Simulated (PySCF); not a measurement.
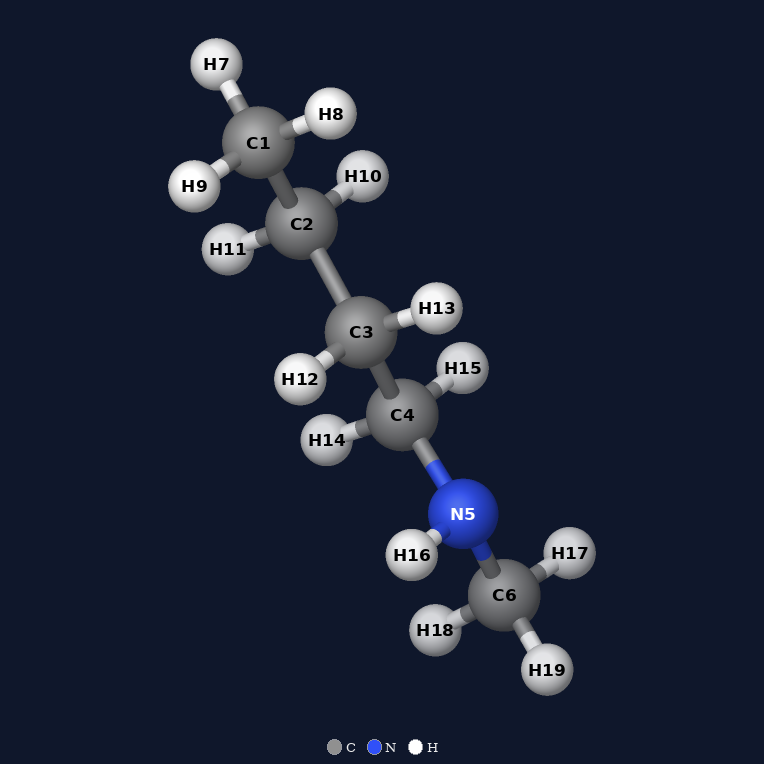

The computed structure is the end point of a PBE0-D3(BJ)/def2-SVP optimisation. No frequency run is at hand to confirm it as a minimum. Properties computed with delta-SCF UKS SCAN, pcX-2 on the ionised atom, pcseg-1 elsewhere, spin-free X2C (PySCF 2.14.0).

Give the core-electron binding energies (to vacuum) of C1 1s, C2 1s, C3 1s, C4 1s, N5 1s, C6 1s.

```
atom  level  binding energy (eV)
  C1     1s                290.5
  C2     1s                290.5
  C3     1s                290.3
  C4     1s                291.1
  N5     1s                404.6
  C6     1s                291.3
```

Cost: the PySCF run behind this (19 atoms in its input) took 62 s (wall time) on one thread of Arm Neoverse V1, with a peak memory of 0.71 GiB. The host was shared, so the time is rough.
